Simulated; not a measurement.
Take the following structure.

```
Ho Pt
1.0
     8.05048   -0.10099   -0.14057
    -0.05049    4.09210    0.03283
    -0.07029    0.03283    4.15674
Ho Pt
1 6
Cartesian
  0.0000 0.0000 0.0000
  0.2199 2.0292 2.1581
  3.9245 2.1869 1.9336
  2.0291 4.0573 1.7278
  6.2346 3.6994 1.8337
  2.0313 2.0929 0.0837
  5.9487 1.8691 0.1654
```

What would you see if this were drawn?

Its composition is HoPt₆. Apart from translations it has no symmetry (space group P1). Content of the cell: 1 Ho, 6 Pt (Z = 1).

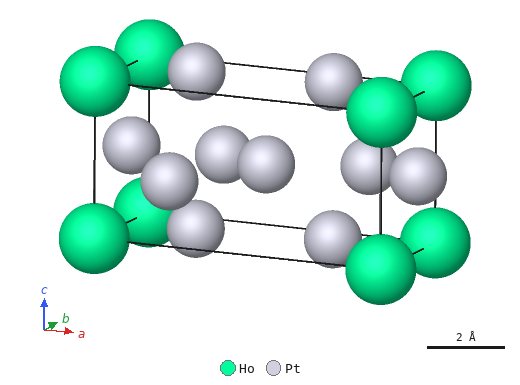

The figure gives a spheres-only picture of the atoms, viewed slightly off an axis. The outline marks the simulation cell. Colours: holmium green, platinum light grey.

About the cell: it is a known structure type with an atom taken out, added or moved, with the atoms shaken, and it is unrelaxed. It was set up as input for a calculation with the program.

Run time: the run behind this (7 atoms in its input) was stopped at its time limit after 38 min of wall time on one thread (processor not recorded). The program was a development build.
